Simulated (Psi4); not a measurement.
## C3HCl: property calculation

System: C3HCl, multiplicity 3, SMILES C#C[C]Cl.
Method: HF/cc-pVTZ-DK, UHF, DKH2 (Psi4 1.11).

The geometry comes from this level: GFN2-xTB.

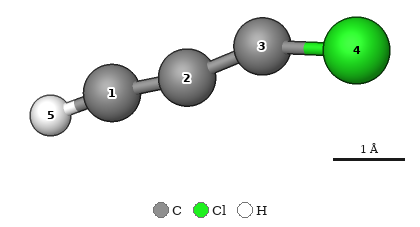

*The structure as given in the input (ball-and-stick view, seen at a tilt; atoms are numbered from 1 in the order of the input).*

Bond lengths as drawn: C–C 1.25 to 1.28 Å, C–Cl 1.63 Å and C–H 1.05 Å.

## Input file (calc.py)
```python
import psi4

psi4.set_memory(1600000000)
psi4.set_num_threads(1)
psi4.set_output_file('run.log', False)

m = psi4.geometry("""
0 3
C      1.191050     0.599530     0.284180
C      0.099650     0.044090     0.025950
C     -0.951770    -0.679830    -0.070590
Cl    -2.415480    -1.112370    -0.628620
H      2.076540     1.148590     0.389080
symmetry c1
""")

psi4.set_options(dict(basis='cc-pVTZ-DK', reference='uhf', scf_type='pk', relativistic='dkh', dkh_order=2))

result, w = psi4.energy('scf', return_wfn=True)
psi4.oeprop(w, 'DIPOLE', 'LOWDIN_CHARGES', title='SCF')
print(f'scf energy: {result:.10f} Eh')
for k, v in sorted(psi4.core.scalar_variables().items()):
    print(f'{k:45s} {v:18.10f}')
```

Hardware: 1 thread of INTEL XEON PLATINUM @ 2.30GHz (Emerald Rapids), 24 GiB of memory available, shared host.

Launch command:
```bash
python calc.py
```

## What the program printed
```
:21:28:06,4 INFO     [psi4.driver.task_planner:259] PLANNING Atomic:  keywords={'DKH_ORDER': 2, 'REFERENCE': 'UHF', 'RELATIVISTIC': 'DKH', 'SCF_TYPE': 'PK', 'function_kwargs': {}}
:21:28:06,6 INFO     [psi4.driver.driver:531] Compute energy(): method=scf, basis=cc-pvtz-dk, molecule=default, nre=110.08902355286722

    h
    h
    h

    -----------------------------------------------------------------------

    Memory:     1.5 GiB
    Threads:    1
                ecpint, einsums, f̶o̶r̶t̶e̶, gauxc, gcp, g̶d̶m̶a̶, geometric, g̶p̶u̶_̶d̶f̶c̶c̶,
                i̶n̶t̶e̶g̶r̶a̶t̶o̶r̶x̶x̶, i̶p̶i̶, libefp, m̶d̶i̶, m̶p̶2̶d̶, m̶r̶c̶c̶, ooo,
                o̶p̶e̶n̶f̶e̶r̶m̶i̶o̶n̶p̶s̶i̶4̶, pcmsolver, p̶s̶i̶4̶f̶o̶c̶k̶c̶i̶, p̶s̶i̶x̶a̶s̶,
                p̶y̶e̶i̶n̶s̶u̶m̶s̶, r̶e̶s̶p̶, s̶i̶m̶i̶n̶t̶, s̶n̶s̶m̶p̶2̶,
                v̶2̶r̶d̶m̶_̶c̶a̶s̶s̶c̶f̶

Relativistic analytic gradients are not implemented yet, re-routing to finite differences.

   => Loading Basis Set <=

    Name: CC-PVTZ-DK
    Role: ORBITAL
    Keyword: BASIS

         ---------------------------------------------------------
                                   SCF
                              UHF Reference
                        1 Threads,   1525 MiB Core
         ---------------------------------------------------------

  ==> Geometry <==

    Molecular point group: c1
    Full point group: C1

    Geometry (in Angstrom), charge = 0, multiplicity = 3:

       Center              X                  Y                   Z               Mass
    ------------   -----------------  -----------------  -----------------  -----------------
         C            2.278994286548     1.129913536952     0.544201943271    12.000000000000
         C            1.187594286548     0.574473536952     0.285971943271    12.000000000000
         C            0.136174286548    -0.149446463048     0.189431943271    12.000000000000
         CL          -1.327535713452    -0.581986463048    -0.368598056729    34.968852682000
         H            3.164484286548     1.678973536952     0.649101943271     1.007825032230

  Running in c1 symmetry.

  Rotational constants: A =     16.70502  B =      0.08665  C =      0.08620 [cm^-1]
  Rotational constants: A = 500803.93535  B =   2597.55562  C =   2584.16704 [MHz]
  Nuclear repulsion =  110.089023552867218

  Charge       = 0
  Multiplicity = 3
  Electrons    = 36
  Nalpha       = 19
  Nbeta        = 17

  ==> Algorithm <==

  SCF Algorithm Type is PK.
  DIIS enabled.
  MOM disabled.
  Fractional occupation disabled.
  Guess Type is SAD.
  Energy threshold   = 1.00e-06
  Density threshold  = 1.00e-06
  Integral threshold = 1.00e-12

  ==> Primary Basis <==

  Basis Set: CC-PVTZ-DK
    Blend: CC-PVTZ-DK
    Number of shells: 48
    Number of basis functions: 138
    Number of Cartesian functions: 159
    Spherical Harmonics?: true
    Max angular momentum: 3

   => Loading Basis Set <=

    Name: (CC-PVTZ-DK AUX)
    Role: DECON
    Keyword: BASIS_RELATIVISTIC

  ==> Integral Setup <==

  Using in-core PK algorithm.
   Calculation information:
      Number of atoms:                   5
      Number of AO shells:              48
      Number of primitives:            146
      Number of atomic orbitals:       159
      Number of basis functions:       138

      Integral cutoff                 1.00e-12
      Number of threads:                 1

  Performing in-core PK
  Using 91996872 doubles for integral storage.
  We computed 628586 shell quartets total.
  Whereas there are 692076 unique shell quartets.

  ==> DiskJK: Disk-Based J/K Matrices <==

    J tasked:                  Yes
    K tasked:                  Yes
    wK tasked:                  No
    Memory [MiB]:             1144
    Schwarz Cutoff:          1E-12

    Computing 2-order Douglas-Kroll-Hess integrals.
    Adding Douglas-Kroll-Hess corrections to the potential integrals.
  Minimum eigenvalue in the overlap matrix is 7.9814594016E-05.
  Reciprocal condition number of the overlap matrix is 1.4948385207E-05.
    Using symmetric orthogonalization.

  ==> Pre-Iterations <==

  SCF Guess: Superposition of Atomic Densities via on-the-fly atomic UHF (no occupation information).

   -------------------------
    Irrep   Nso     Nmo
   -------------------------
     A        138     138
   -------------------------
    Total     138     138
   -------------------------

  ==> Iterations <==

                        Total Energy        Delta E     RMS |[F,P]|

   @UHF iter SAD:  -574.30300642695693   -5.74303e+02   0.00000e+00
   @UHF iter   1:  -574.88161217497839   -5.78606e-01   3.09321e-03 DIIS/ADIIS
   @UHF iter   2:  -574.97068520038681   -8.90730e-02   2.20594e-03 DIIS/ADIIS
   @UHF iter   3:  -575.02584016905496   -5.51550e-02   6.51305e-04 DIIS/ADIIS
   @UHF iter   4:  -575.03932230675741   -1.34821e-02   4.37240e-04 DIIS/ADIIS
   @UHF iter   5:  -575.04641773411026   -7.09543e-03   2.46388e-04 DIIS/ADIIS
   @UHF iter   6:  -575.04960268135403   -3.18495e-03   8.94185e-05 DIIS
   @UHF iter   7:  -575.04994305454898   -3.40373e-04   3.37432e-05 DIIS
   @UHF iter   8:  -575.04999079692686   -4.77424e-05   1.61772e-05 DIIS
   @UHF iter   9:  -575.05000447661359   -1.36797e-05   7.29713e-06 DIIS
   @UHF iter  10:  -575.05000801916879   -3.54256e-06   2.59389e-06 DIIS
   @UHF iter  11:  -575.05000838268847   -3.63520e-07   9.89758e-07 DIIS
  Energy and wave function converged.

  ==> Post-Iterations <==

   @Spin Contamination Metric:   3.713713133E-01
   @S^2 Expected:                2.000000000E+00
   @S^2 Observed:                2.371371313E+00
   @S   Expected:                1.000000000E+00
   @S   Observed:                1.000000000E+00

    Orbital Energies [Eh]
    ---------------------

    Alpha Occupied:

       1A   -105.258365     2A    -11.319230     3A    -11.272302
       4A    -11.246949     5A    -10.674015     6A     -8.075717
       7A     -8.075073     8A     -8.073101     9A     -1.215536
      10A     -1.077441    11A     -0.966624    12A     -0.741206
      13A     -0.683613    14A     -0.589240    15A     -0.587076
      16A     -0.479189    17A     -0.475505    18A     -0.367936
      19A     -0.352938

    Alpha Virtual:

      20A      0.148660    21A      0.163774    22A      0.238793
      23A      0.240016    24A      0.278503    25A      0.313508
      26A      0.396559    27A      0.401527    28A      0.402177
      29A      0.438301    30A      0.453862    31A      0.462364
      32A      0.487892    33A      0.509976    34A      0.544578
      35A      0.574066    36A      0.582151    37A      0.630874
      38A      0.649090    39A      0.659578    40A      0.690924
      41A      0.720842    42A      0.760669    43A      0.804569
      44A      0.822863    45A      0.865936    46A      0.871794
      47A      0.898343    48A      0.944180    49A      1.002222
      50A      1.006328    51A      1.031781    52A      1.180263
      53A      1.194453    54A      1.224787    55A      1.267489
      56A      1.304007    57A      1.358420    58A      1.453426
      59A      1.582403    60A      1.599294    61A      1.672403
      62A      1.713110    63A      1.725219    64A      1.919946
      65A      2.200862    66A      2.206516    67A      2.212043
      68A      2.220199    69A      2.224412    70A      2.254730
      71A      2.271545    72A      2.322628    73A      2.341504
      74A      2.361049    75A      2.369419    76A      2.371086
      77A      2.473947    78A      2.539879    79A      2.544310
      80A      2.561916    81A      2.633359    82A      2.640896
      83A      2.644235    84A      2.683897    85A      2.713487
      86A      2.753074    87A      2.757780    88A      2.765927
      89A      2.767911    90A      2.942168    91A      2.943952
      92A      2.987035    93A      3.010094    94A      3.060125
      95A      3.103887    96A      3.113783    97A      3.121984
      98A      3.148217    99A      3.183964   100A      3.192412
     101A      3.219209   102A      3.225711   103A      3.275478
     104A      3.288516   105A      3.294749   106A      3.368315
     107A      3.393129   108A      3.393497   109A      3.446746
     110A      3.459311   111A      3.572395   112A      3.591626
     113A      3.750494   114A      3.794250   115A      3.811390
     116A      3.925037   117A      3.975817   118A      4.031259
     119A      4.288040   120A      4.290941   121A      4.389718
     122A      4.476421   123A      4.484320   124A      4.615993
     125A      4.850428   126A      4.876246   127A      5.122233
     128A      5.424293   129A      5.652601   130A      5.655407
     131A      6.038459   132A      6.141233   133A      6.168506
     134A      6.376448   135A      6.693238   136A      7.910523
     137A     14.136020   138A     15.950744

    Beta Occupied:

       1A   -105.257436     2A    -11.278381     3A    -11.272886
       4A    -11.238081     5A    -10.672985     6A     -8.077275
       7A     -8.071039     8A     -8.070966     9A     -1.183073
      10A     -1.065106    11A     -0.859758    12A     -0.712542
      13A     -0.658359    14A     -0.524123    15A     -0.523475
      16A     -0.437130    17A     -0.435196

    Beta Virtual:

      18A      0.088776    19A      0.095017    20A      0.159577
      21A      0.203274    22A      0.252452    23A      0.267995
      24A      0.292479    25A      0.325747    26A      0.412705
      27A      0.432313    28A      0.434977    29A      0.462837
      30A      0.498582    31A      0.501189    32A      0.514788
      33A      0.554260    34A      0.571361    35A      0.587005
      36A      0.598948    37A      0.657126    38A      0.666006
      39A      0.676710    40A      0.716191    41A      0.740131
      42A      0.783949    43A      0.815854    44A      0.856970
      45A      0.877642    46A      0.914256    47A      0.937951
      48A      0.980959    49A      1.019844    50A      1.023408
      51A      1.045910    52A      1.201662    53A      1.217818
      54A      1.248493    55A      1.286005    56A      1.327201
      57A      1.373432    58A      1.473067    59A      1.600836
      60A      1.615748    61A      1.701126    62A      1.733656
      63A      1.751560    64A      1.946226    65A      2.213551
      66A      2.217553    67A      2.219380    68A      2.224291
      69A      2.229214    70A      2.294847    71A      2.303441
      72A      2.337788    73A      2.363703    74A      2.371748
      75A      2.378633    76A      2.381686    77A      2.484261
      78A      2.552912    79A      2.555073    80A      2.570466
      81A      2.648021    82A      2.667154    83A      2.673247
      84A      2.695341    85A      2.716890    86A      2.762913
      87A      2.772531    88A      2.775435    89A      2.778478
      90A      2.983265    91A      2.993665    92A      3.022005
      93A      3.039510    94A      3.076371    95A      3.125881
      96A      3.133894    97A      3.144571    98A      3.186483
      99A      3.211817   100A      3.230574   101A      3.258462
     102A      3.277241   103A      3.301506   104A      3.303354
     105A      3.313612   106A      3.376543   107A      3.409994
     108A      3.414883   109A      3.493500   110A      3.499457
     111A      3.595609   112A      3.617324   113A      3.771426
     114A      3.810927   115A      3.837313   116A      3.934542
     117A      3.986003   118A      4.039595   119A      4.291331
     120A      4.295061   121A      4.399114   122A      4.488112
     123A      4.496632   124A      4.631481   125A      4.863911
     126A      4.886289   127A      5.132234   128A      5.430821
     129A      5.666359   130A      5.668430   131A      6.045095
     132A      6.149945   133A      6.176409   134A      6.381304
     135A      6.697883   136A      7.921292   137A     14.157609
     138A     15.954943

    Final Occupation by Irrep:
              A
    DOCC [    17 ]
    SOCC [     2 ]
    NA   [    19 ]
    NB   [    17 ]

  @UHF Final Energy:  -575.05000838268847

   => Energetics <=

    Nuclear Repulsion Energy =            110.0890235528672179
    One-Electron Energy =               -1008.4092449576100989
    Two-Electron Energy =                 323.2702130220543495
    Total Energy =                       -575.0500083826884747

  UHF NO Occupations:
  HONO-2 :   17  A 1.9052158
  HONO-1 :   18  A 1.0000000
  HONO-0 :   19  A 1.0000000
  LUNO+0 :   20  A 0.0947842
  LUNO+1 :   21  A 0.0789494
  LUNO+2 :   22  A 0.0082261
  LUNO+3 :   23  A 0.0056632

Computation Completed

Properties will be evaluated at   0.000000,   0.000000,   0.000000 [a0]

Properties computed using the SCF density matrix

 Multipole Moments:

 ------------------------------------------------------------------------------------
     Multipole            Electronic (a.u.)      Nuclear  (a.u.)        Total (a.u.)
 ------------------------------------------------------------------------------------

 L = 1.  Multiply by 2.5417464519 to convert [e a0] to [Debye]
 Dipole X            :         -3.8928132            4.1818776            0.2890644
 Dipole Y            :         -1.8819746            2.1067561            0.2247815
 Dipole Z            :         -0.9466684            0.9459401           -0.0007283
 Magnitude           :                                                    0.3661768

 ------------------------------------------------------------------------------------

	total time  =          8 seconds =       0.13 minutes

Properties will be evaluated at   0.000000,   0.000000,   0.000000 [a0]

Properties computed using the SCF density matrix

 Multipole Moments:

 ------------------------------------------------------------------------------------
     Multipole            Electronic (a.u.)      Nuclear  (a.u.)        Total (a.u.)
 ------------------------------------------------------------------------------------

 L = 1.  Multiply by 2.5417464519 to convert [e a0] to [Debye]
 Dipole X            :         -3.8928132            4.1818776            0.2890644
 Dipole Y            :         -1.8819746            2.1067561            0.2247815
 Dipole Z            :         -0.9466684            0.9459401           -0.0007283
 Magnitude           :                                                    0.3661768

 ------------------------------------------------------------------------------------
  Lowdin Charges: (a.u.)
   Center  Symbol    Alpha    Beta     Spin     Total
       1     C     3.40436  2.42875  0.97561  0.16689
       2     C     2.96409  3.21520 -0.25110 -0.17929
       3     C     3.68273  2.62211  1.06062 -0.30484
       4    CL     8.37707  8.22669  0.15038  0.39623
       5     H     0.57174  0.50725  0.06450 -0.07899

  Total alpha = 19.00000, Total beta = 17.00000, Total charge = -0.00000
```

## Standard output
```
scf energy: -575.0500083827 Eh
CURRENT ENERGY                                   -575.0500083827
CURRENT REFERENCE ENERGY                         -575.0500083827
DD SOLVATION ENERGY                                 0.0000000000
HF KINETIC ENERGY                                 584.2140613188
HF POTENTIAL ENERGY                             -1159.2640697014
HF TOTAL ENERGY                                  -575.0500083827
HF VIRIAL RATIO                                     1.9843138782
NUCLEAR REPULSION ENERGY                          110.0890235529
ONE-ELECTRON ENERGY                             -1008.4092449576
PCM POLARIZATION ENERGY                             0.0000000000
PE ENERGY                                           0.0000000000
SCF ITERATION ENERGY                             -575.0500083827
SCF ITERATIONS                                     11.0000000000
SCF TOTAL ENERGY                                 -575.0500083827
TWO-ELECTRON ENERGY                               323.2702130221
```

## Results in brief

```csv
quantity,value
outcome,converged
total energy,−575.050008 hartree
basis functions,138
⟨S²⟩,2.371
dipole moment,0.93 D
wall time,9.3 s
peak memory,1.1 GiB
```

## Remarks

The record of the run, not the program, notes: spin contaminated. ⟨S²⟩ is 2.37 against 2.00 for a pure state: the solution is spin-contaminated.
